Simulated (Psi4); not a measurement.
# wB97X/def2-SVP run of C2H3ClSi (SMILES ClC1=C[SiH2]1)

Aim: the energy change on altering one bond length of C2H3ClSi at wB97X/def2-SVP, from 2 runs. 

Program for the calculation: Psi4 1.11.

1 further run of the same task is left out (set aside as unsound or not needed).

### 1 The structure to begin with

The species is C2H3ClSi (7 atoms), meant as a singlet with charge 0. As SMILES, `ClC1=C[SiH2]1`. The shape is that of a PBE0-D4/def2-TZVP optimisation.

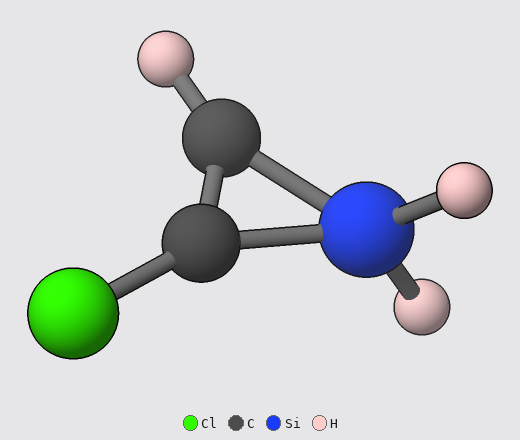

Viewed from a chosen angle; chlorine green, carbon dark grey, silicon blue, hydrogen pink.

### 2 Energy and forces at wB97X/def2-SVP

Contents of input.json:

```json
{
 "schema_name": "qcschema_input",
 "schema_version": 1,
 "molecule": {
  "schema_name": "qcschema_molecule",
  "schema_version": 2,
  "symbols": ["Cl", "C", "C", "Si", "H", "H", "H"],
  "geometry": [-2.20946778, -4.33370892, 0.7776223, -0.67652195, -1.54938645, 0.3084033, 1.58132282, -0.62360962, 0.88193518, -0.35130009, 1.64708529, -0.8294008, 3.26450188, -1.27329746, 1.84361681, -1.58321255, 3.80080615, 0.47016386, 0.09032891, 2.20379861, -3.53870114],
  "molecular_charge": 0,
  "molecular_multiplicity": 1,
  "fix_symmetry": "c1"
 },
 "driver": "gradient",
 "model": {
  "method": "wb97x",
  "basis": "def2-SVP"
 },
 "keywords": {
  "reference": "rks",
  "puream": true,
  "e_convergence": 1e-09,
  "d_convergence": 1e-08,
  "scf_type": "pk",
  "dft_radial_points": 99,
  "dft_spherical_points": 590
 }
}
```

Started as:

```sh
psi4 --qcschema input.json -n 1 --memory 2200MB
```

stdout:

```text
Psi4 1.11 release

gradient() will perform analytic gradient computation.

   => Loading Basis Set <=

    Name: DEF2-SVP
    Role: ORBITAL
    Keyword: BASIS

         ---------------------------------------------------------
                                   SCF
                              RKS Reference
                        1 Threads,   2098 MiB Core
         ---------------------------------------------------------

  ==> Geometry <==

    Molecular point group: c1
    Full point group: C1

    Geometry (in Bohr), charge = 0, multiplicity = 1:

       Center              X                  Y                   Z               Mass
    ------------   -----------------  -----------------  -----------------  -----------------
         CL          -1.381987781056    -2.924649030475     0.588246153899    34.968852682000
         C            0.150958048944    -0.140326560475     0.119027153899    12.000000000000
         C            2.408802818944     0.785450269525     0.692559033899    12.000000000000
         SI           0.476179908944     3.056145179525    -1.018776946101    27.976926534650
         H            4.091981878944     0.135762429525     1.654240663899     1.007825032230
         H           -0.755732551056     5.209866039525     0.280787713899     1.007825032230
         H            0.917808908944     3.612858499525    -3.728077286101     1.007825032230

  Running in c1 symmetry.

  Rotational constants: A =      0.53782  B =      0.08216  C =      0.07314 [cm^-1]
  Rotational constants: A =  16123.40413  B =   2463.19322  C =   2192.80981 [MHz]
  Nuclear repulsion =  179.922318783884947

  Charge       = 0
  Multiplicity = 1
  Electrons    = 46
  Nalpha       = 23
  Nbeta        = 23

  ==> Algorithm <==

  SCF Algorithm Type is PK.
  DIIS enabled.
  MOM disabled.
  Fractional occupation disabled.
  Guess Type is SAD.
  Energy threshold   = 1.00e-09
  Density threshold  = 1.00e-08
  Integral threshold = 1.00e-12

  ==> Primary Basis <==

  Basis Set: DEF2-SVP
    Blend: DEF2-SVP
    Number of shells: 37
    Number of basis functions: 79
    Number of Cartesian functions: 83
    Spherical Harmonics?: true
    Max angular momentum: 2

  ==> DFT Potential <==

   => LibXC <=

    Version 7.1.2

   => Composite Functional: WB97X <=

    wB97X Hyb-GGA Exchange-Correlation Functional

    Deriv               =              1
    GGA                 =           TRUE
    Meta                =          FALSE

    Exchange Hybrid     =           TRUE
    MP2 Hybrid          =          FALSE

   => Exchange-Correlation Functionals <=

    1.0000   wB97X range-separated functional

   => Exact (HF) Exchange <=

    0.8423            HF,LR [omega = 0.3000]
    0.1577               HF

   => LibXC Density Thresholds  <==

    XC_HYB_GGA_XC_WB97X:  1.00E-14

   => Molecular Quadrature <=

    Radial Scheme          =       TREUTLER
    Pruning Scheme         =           NONE
    Nuclear Scheme         =       TREUTLER

    Blocking Scheme        =         OCTREE
    BS radius alpha        =              1
    Pruning alpha          =              1
    Radial Points          =             99
    Spherical Points       =            590
    Total Points           =         386698
    Total Blocks           =           2782
    Max Points             =            256
    Max Functions          =             77
    Weights Tolerance      =       1.00E-15

  ==> Integral Setup <==

  Using in-core PK algorithm.
   Calculation information:
      Number of atoms:                   7
      Number of AO shells:              37
      Number of primitives:             75
      Number of atomic orbitals:        83
      Number of basis functions:        79

      Integral cutoff                 1.00e-12
      Number of threads:                 1

  Performing in-core PK
  Using 14983140 doubles for integral storage.
  We computed 223535 shell quartets total.
  Whereas there are 247456 unique shell quartets.

  Computing range-separated integrals for PK
  We computed 223535 wK shell quartets total.
  Whereas there are 247456 wK unique shell quartets.

  ==> DiskJK: Disk-Based J/K Matrices <==

    J tasked:                  Yes
    K tasked:                  Yes
    wK tasked:                 Yes
    Omega:               3.000E-01
    Memory [MiB]:              867
    Schwarz Cutoff:          1E-12

  Cached 100.0% of DFT collocation blocks in 0.690 [GiB].

  Minimum eigenvalue in the overlap matrix is 2.3200125750E-03.
  Reciprocal condition number of the overlap matrix is 4.6023660009E-04.
    Using symmetric orthogonalization.

  ==> Pre-Iterations <==

  SCF Guess: Superposition of Atomic Densities via on-the-fly atomic UHF (no occupation information).

   -------------------------
    Irrep   Nso     Nmo
   -------------------------
     A         79      79
   -------------------------
    Total      79      79
   -------------------------

  ==> Iterations <==

                        Total Energy        Delta E     RMS |[F,P]|

   @RKS iter SAD:  -827.02549795081188   -8.27025e+02   0.00000e+00
   @RKS iter   1:  -827.20454112248865   -1.79043e-01   5.42187e-03 ADIIS/DIIS
   @RKS iter   2:  -827.23880791385363   -3.42668e-02   4.41889e-03 ADIIS/DIIS
   @RKS iter   3:  -827.30585154204334   -6.70436e-02   4.64825e-04 ADIIS/DIIS
   @RKS iter   4:  -827.30671055812741   -8.59016e-04   2.06429e-04 ADIIS/DIIS
   @RKS iter   5:  -827.30686195266981   -1.51395e-04   8.26841e-05 DIIS
   @RKS iter   6:  -827.30689145829672   -2.95056e-05   1.60813e-05 DIIS
   @RKS iter   7:  -827.30689418119846   -2.72290e-06   3.90403e-06 DIIS
   @RKS iter   8:  -827.30689436102602   -1.79828e-07   1.27513e-06 DIIS
   @RKS iter   9:  -827.30689437400758   -1.29816e-08   3.67578e-07 DIIS
   @RKS iter  10:  -827.30689437559863   -1.59105e-09   8.36390e-08 DIIS
   @RKS iter  11:  -827.30689437569583   -9.72022e-11   2.10890e-08 DIIS
   @RKS iter  12:  -827.30689437570015   -4.32010e-12   5.66975e-09 DIIS
  Energy and wave function converged.

  ==> Post-Iterations <==

   Electrons on quadrature grid:
      Ntotal   =   46.0000000536 ; deviation = 5.355e-08

    Orbital Energies [Eh]
    ---------------------

    Doubly Occupied:

       1A   -101.482557     2A    -66.133491     3A    -10.330906
       4A    -10.289468     5A     -9.555811     6A     -7.324476
       7A     -7.314061     8A     -7.312999     9A     -5.402248
      10A     -3.762444    11A     -3.761917    12A     -3.760222
      13A     -1.008558    14A     -0.915419    15A     -0.668650
      16A     -0.636425    17A     -0.581357    18A     -0.507625
      19A     -0.494954    20A     -0.455418    21A     -0.406987
      22A     -0.369430    23A     -0.369202

    Virtual:

      24A      0.074675    25A      0.077661    26A      0.143523
      27A      0.150779    28A      0.165430    29A      0.205897
      30A      0.223303    31A      0.261588    32A      0.372253
      33A      0.409456    34A      0.451918    35A      0.473255
      36A      0.513330    37A      0.541366    38A      0.549723
      39A      0.593893    40A      0.606009    41A      0.647132
      42A      0.683327    43A      0.692973    44A      0.694594
      45A      0.731369    46A      0.751911    47A      0.798656
      48A      0.864470    49A      0.874439    50A      0.883002
      51A      0.898426    52A      0.921161    53A      0.952422
      54A      0.992851    55A      0.994088    56A      1.065304
      57A      1.082945    58A      1.162191    59A      1.198667
      60A      1.417007    61A      1.484979    62A      1.527210
      63A      1.660035    64A      1.665940    65A      1.695562
      66A      1.751040    67A      1.787581    68A      1.887714
      69A      1.944684    70A      2.104717    71A      2.109814
      72A      2.144746    73A      2.256792    74A      2.373043
      75A      2.392039    76A      2.509742    77A      2.562483
      78A      2.843989    79A      3.224621

    Final Occupation by Irrep:
              A
    DOCC [    23 ]
    NA   [    23 ]
    NB   [    23 ]

  @RKS Final Energy:  -827.30689437570015

   => Energetics <=

    Nuclear Repulsion Energy =            179.9223187838849469
    One-Electron Energy =               -1497.8865400648705872
    Two-Electron Energy =                 536.2372608494990800
    DFT Exchange-Correlation Energy =     -45.5799339442136002
    Empirical Dispersion Energy =           0.0000000000000000
    VV10 Nonlocal Energy =                  0.0000000000000000
    Total Energy =                       -827.3068943757001534

Computation Completed

Properties will be evaluated at   0.000000,   0.000000,   0.000000 [a0]

Properties computed using the SCF density matrix

 Multipole Moments:

 ------------------------------------------------------------------------------------
     Multipole            Electronic (a.u.)      Nuclear  (a.u.)        Total (a.u.)
 ------------------------------------------------------------------------------------

 L = 1.  Multiply by 2.5417464519 to convert [e a0] to [Debye]
 Dipole X            :         -2.5075094            2.7853499            0.2778405
 Dipole Y            :         -5.4824175            5.8962282            0.4138107
 Dipole Z            :          1.1373768           -1.1862244           -0.0488476
 Magnitude           :                                                    0.5008201

 ------------------------------------------------------------------------------------

	total time  =         16 seconds =       0.27 minutes

         ------------------------------------------------------------
                                   SCF GRAD
         ------------------------------------------------------------

  ==> Geometry <==

    Molecular point group: c1
    Full point group: C1

    Geometry (in Bohr), charge = 0, multiplicity = 1:

       Center              X                  Y                   Z               Mass
    ------------   -----------------  -----------------  -----------------  -----------------
         CL          -1.381987781056    -2.924649030475     0.588246153899    34.968852682000
         C            0.150958048944    -0.140326560475     0.119027153899    12.000000000000
         C            2.408802818944     0.785450269525     0.692559033899    12.000000000000
         SI           0.476179908944     3.056145179525    -1.018776946101    27.976926534650
         H            4.091981878944     0.135762429525     1.654240663899     1.007825032230
         H           -0.755732551056     5.209866039525     0.280787713899     1.007825032230
         H            0.917808908944     3.612858499525    -3.728077286101     1.007825032230

  Nuclear repulsion =  179.922318783884947

  ==> Basis Set <==

  Basis Set: DEF2-SVP
    Blend: DEF2-SVP
    Number of shells: 37
    Number of basis functions: 79
    Number of Cartesian functions: 83
    Spherical Harmonics?: true
    Max angular momentum: 2

  ==> DirectJKGrad: Integral-Direct SCF Gradients <==

    Gradient:                    1
    J tasked:                  Yes
    K tasked:                  Yes
    wK tasked:                 Yes
    Omega:               3.000E-01
    Integrals threads:           1
    Schwarz Cutoff:          1E-12

  ==> DFT Potential <==

   => LibXC <=

    Version 7.1.2

   => Composite Functional: WB97X <=

    wB97X Hyb-GGA Exchange-Correlation Functional

    Deriv               =              1
    GGA                 =           TRUE
    Meta                =          FALSE

    Exchange Hybrid     =           TRUE
    MP2 Hybrid          =          FALSE

   => Exchange-Correlation Functionals <=

    1.0000   wB97X range-separated functional

   => Exact (HF) Exchange <=

    0.8423            HF,LR [omega = 0.3000]
    0.1577               HF

   => LibXC Density Thresholds  <==

    XC_HYB_GGA_XC_WB97X:  1.00E-14

   => Molecular Quadrature <=

    Radial Scheme          =       TREUTLER
    Pruning Scheme         =           NONE
    Nuclear Scheme         =       TREUTLER

    Blocking Scheme        =         OCTREE
    BS radius alpha        =              1
    Pruning alpha          =              1
    Radial Points          =             99
    Spherical Points       =            590
    Total Points           =         386698
    Total Blocks           =           2782
    Max Points             =            256
    Max Functions          =             77
    Weights Tolerance      =       1.00E-15

  -Total Gradient:
     Atom            X                  Y                   Z
    ------   -----------------  -----------------  -----------------
       1        0.001648616738     0.003312105149    -0.000635616315
       2        0.005384647683     0.003100326162     0.001027709188
       3       -0.002485110610    -0.003325713945     0.000271631711
       4        0.000580757003    -0.003307781078     0.001567585644
       5       -0.005726718316     0.002429951904    -0.003352220521
       6        0.000742162342    -0.001476667061    -0.000612219003
       7       -0.000200818472    -0.000569841828     0.001644779250

	total time  =          8 seconds =       0.13 minutes

    Psi4 run time: 0:00:23.35
```

The result, in JSON:

```text
{
 "driver": "gradient",
 "model": {
  "method": "wb97x",
  "basis": "def2-SVP"
 },
 "success": true,
 "return_result": [0.0016486167376607574, 0.003312105149430422, -0.0006356163154677824, 0.005384647683263827, 0.0031003261624125145, 0.0010277091884521791, -0.0024851106095737097, -0.00332571394532398, 0.0002716317111732397, 0.0005807570028365863, -0.00330778107778211, 0.0015675856436835056, -0.00572671831564453, 0.0024299519044314807, -0.003352220520695684, 0.0007421623421979065, -0.001476667061362652, -0.0006122190028463315, -0.00020081847178440512, -0.0005698418278950491, 0.0016447792495959679],
 "properties": {
  "calcinfo_nbasis": 79,
  "calcinfo_nmo": 79,
  "calcinfo_nalpha": 23,
  "calcinfo_nbeta": 23,
  "calcinfo_natom": 7,
  "nuclear_repulsion_energy": 179.92231878388495,
  "return_energy": -827.3068943757002,
  "return_gradient": [0.0016486167376607574, 0.003312105149430422, -0.0006356163154677824, 0.005384647683263827, 0.0031003261624125145, 0.0010277091884521791, -0.0024851106095737097, -0.00332571394532398, 0.0002716317111732397, 0.0005807570028365863, -0.00330778107778211, 0.0015675856436835056, -0.00572671831564453, 0.0024299519044314807, -0.003352220520695684, 0.0007421623421979065, -0.001476667061362652, -0.0006122190028463315, -0.00020081847178440512, -0.0005698418278950491, 0.0016447792495959679],
  "scf_one_electron_energy": -1497.8865400648706,
  "scf_two_electron_energy": 536.2372608494991,
  "scf_xc_energy": -45.5799339442136,
  "scf_dipole_moment": [0.27784050179414876, 0.4138107308503045, -0.04884757712253052],
  "scf_total_energy": -827.3068943757002,
  "scf_total_gradient": [0.0016486167376607574, 0.003312105149430422, -0.0006356163154677824, 0.005384647683263827, 0.0031003261624125145, 0.0010277091884521791, -0.0024851106095737097, -0.00332571394532398, 0.0002716317111732397, 0.0005807570028365863, -0.00330778107778211, 0.0015675856436835056, -0.00572671831564453, 0.0024299519044314807, -0.003352220520695684, 0.0007421623421979065, -0.001476667061362652, -0.0006122190028463315, -0.00020081847178440512, -0.0005698418278950491, 0.0016447792495959679],
  "scf_iterations": 12
 }
}
```

Wall time 25 s (1 thread of Intel Xeon Platinum 8259CL at 2.50GHz (Skylake/Cascade Lake), shared host); peak memory 1 GiB.

(Part 1 of 2 ends here.)
